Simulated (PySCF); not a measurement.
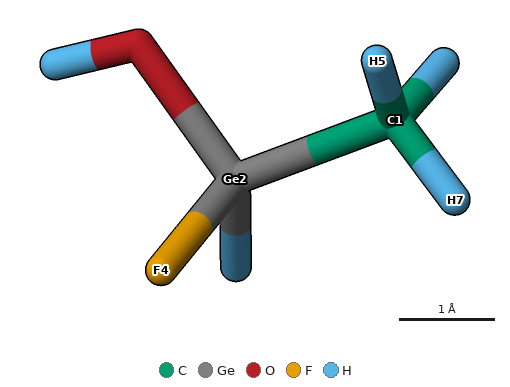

The input geometry (stick view, seen at a tilt; atoms are numbered from 1 in the order of the input). Sticks mark near contacts.

## Energy and gradient calculation of CH$_{5}$FGeO

CH$_{5}$FGeO, SMILES [CH3][GeH]([OH])[F], computed with B3LYP/6-31G*, RKS (PySCF 2.14.0).

The geometry comes from this level: PBE0-D4/def2-TZVP. Figures and captions count atoms from 1; the log counts them from 0 in places.

The program's output
```
converged SCF energy = -2292.99556850997
total energy: -2292.99556851 hartree
--------------- RKS gradients ---------------
         x                y                z
0 C     0.0021903345    -0.0038155736     0.0010306953
1 Ge     0.0027393710     0.0034697774     0.0026604982
2 O    -0.0028701464    -0.0120452229    -0.0042774014
3 F    -0.0032014113     0.0033547724     0.0051183447
4 H    -0.0013957229    -0.0012131053     0.0005548751
5 H     0.0010684054    -0.0010241691    -0.0014075680
6 H     0.0012707296     0.0003188574     0.0015725602
7 H     0.0036381576     0.0029794729    -0.0019637477
8 H    -0.0034474130     0.0079797714    -0.0032740478
----------------------------------------------
Dipole moment(X, Y, Z, Debye): -1.50239,  0.14582,  0.94943
 ** Mulliken pop  **
pop of  0 C 1s            1.99655
pop of  0 C 2s            0.67456
pop of  0 C 3s            0.62837
pop of  0 C 2px           0.71789
pop of  0 C 2py           0.69645
pop of  0 C 2pz           0.71431
pop of  0 C 3px           0.36761
pop of  0 C 3py           0.37278
pop of  0 C 3pz           0.36111
pop of  0 C 3dxy          0.00641
pop of  0 C 3dyz          0.00438
pop of  0 C 3dz^2         0.00275
pop of  0 C 3dxz          0.00869
pop of  0 C 3dx2-y2       0.00158
pop of  1 Ge 1s           1.99995
pop of  1 Ge 2s           1.99938
pop of  1 Ge 3s           1.99877
pop of  1 Ge 4s           1.17307
pop of  1 Ge 5s           0.02090
pop of  1 Ge 2px          1.99965
pop of  1 Ge 2py          1.99965
pop of  1 Ge 2pz          1.99960
pop of  1 Ge 3px          1.99594
pop of  1 Ge 3py          1.99615
pop of  1 Ge 3pz          1.99585
pop of  1 Ge 4px          0.55610
pop of  1 Ge 4py          0.68793
pop of  1 Ge 4pz          0.47271
pop of  1 Ge 5px          0.05448
pop of  1 Ge 5py          0.06634
pop of  1 Ge 5pz          0.05056
pop of  1 Ge 3dxy         1.37526
pop of  1 Ge 3dyz         1.37437
pop of  1 Ge 3dz^2        1.37459
pop of  1 Ge 3dxz         1.37679
pop of  1 Ge 3dx2-y2      1.37038
pop of  1 Ge 4dxy         0.58763
pop of  1 Ge 4dyz         0.58819
pop of  1 Ge 4dz^2        0.58849
pop of  1 Ge 4dxz         0.58823
pop of  1 Ge 4dx2-y2      0.58895
pop of  1 Ge 5dxy         0.10795
pop of  1 Ge 5dyz         0.09222
pop of  1 Ge 5dz^2        0.09968
pop of  1 Ge 5dxz         0.08951
pop of  1 Ge 5dx2-y2      0.07756
pop of  2 O 1s            1.99714
pop of  2 O 2s            0.90445
pop of  2 O 3s            0.94853
pop of  2 O 2px           0.98277
pop of  2 O 2py           0.94849
pop of  2 O 2pz           0.98359
pop of  2 O 3px           0.63271
pop of  2 O 3py           0.62374
pop of  2 O 3pz           0.63918
pop of  2 O 3dxy          0.00577
pop of  2 O 3dyz          0.00536
pop of  2 O 3dz^2         0.00201
pop of  2 O 3dxz          0.00260
pop of  2 O 3dx2-y2       0.00392
pop of  3 F 1s            1.99721
pop of  3 F 2s            0.92807
pop of  3 F 3s            1.03624
pop of  3 F 2px           1.10775
pop of  3 F 2py           1.12003
pop of  3 F 2pz           1.06872
pop of  3 F 3px           0.72144
pop of  3 F 3py           0.72745
pop of  3 F 3pz           0.68876
pop of  3 F 3dxy          0.00146
pop of  3 F 3dyz          0.00256
pop of  3 F 3dz^2         0.00214
pop of  3 F 3dxz          0.00290
pop of  3 F 3dx2-y2       0.00102
pop of  4 H 1s            0.51733
pop of  4 H 2s            0.28783
pop of  5 H 1s            0.51914
pop of  5 H 2s            0.29839
pop of  6 H 1s            0.51952
pop of  6 H 2s            0.29833
pop of  7 H 1s            0.48964
pop of  7 H 2s            0.50748
pop of  8 H 1s            0.47476
pop of  8 H 2s            0.10127
 ** Mulliken atomic charges  **
charge of    0C =     -0.55345
charge of    1Ge =      0.65314
charge of    2O =     -0.68027
charge of    3F =     -0.40573
charge of    4H =      0.19484
charge of    5H =      0.18246
charge of    6H =      0.18215
charge of    7H =      0.00289
charge of    8H =      0.42397
```

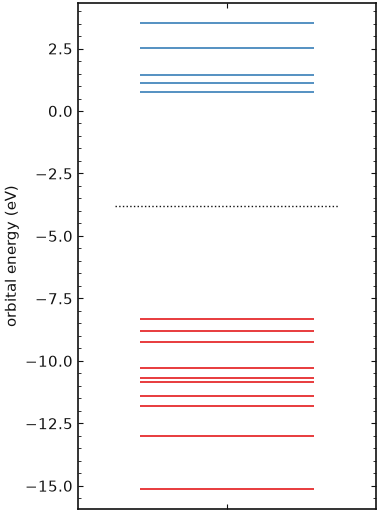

Orbital energies near the frontier; the dotted line parts filled from empty levels, and levels within 0.02 eV of each other stand side by side. Highest filled −8.34 eV, lowest empty 0.76 eV, 9.10 eV apart.

This output came from the following input.

Input (calc.py)
```python
import pyscf.grad
from pyscf import gto, dft

mol = gto.M(
    atom='geometry.xyz',
    charge=0,
    spin=0,
    verbose=3,
    basis='6-31g*',
    max_memory=1860,
)

mf = dft.RKS(mol, xc='b3lyp')
mf.conv_tol = 1e-10
mf.grids.level = 5
mf.kernel()
if not mf.converged:
    mf = mf.newton().run(mf.mo_coeff, mf.mo_occ)

e_tot = mf.e_tot
print(f'total energy: {e_tot:.8f} hartree')
grad = mf.Gradients().kernel()
dip = mf.dip_moment()
pop, q = mf.mulliken_pop()
```

File geometry.xyz
```
9
CH5FGeO
C     -0.669000     0.976900    -0.584200
Ge     0.088300    -0.643700     0.121500
O      1.270000    -0.170700     1.345500
F      0.974400    -1.438600    -1.153800
H      0.138900     1.624900    -0.924600
H     -1.237900     1.493500     0.189700
H     -1.327100     0.751300    -1.423500
H     -0.865500    -1.725100     0.656800
H      1.716500    -0.914700     1.755500
```

Run as:
```bash
OMP_NUM_THREADS=1 python calc.py
```

Key numbers

| quantity | value |
| --- | --- |
| outcome | converged |
| total energy | −2292.995569 hartree |
| basis functions | 84 |
| largest force | 0.674 eV/Å |
| HOMO | −8.34 eV |
| LUMO | 0.76 eV |
| dipole moment | 1.78 D |
| hardware | 1 thread of Intel Xeon @ 2.50GHz (Skylake/Cascade Lake), 189 GiB of memory available, shared host |
| wall time | 73 s |
| peak memory | 0.82 GiB |
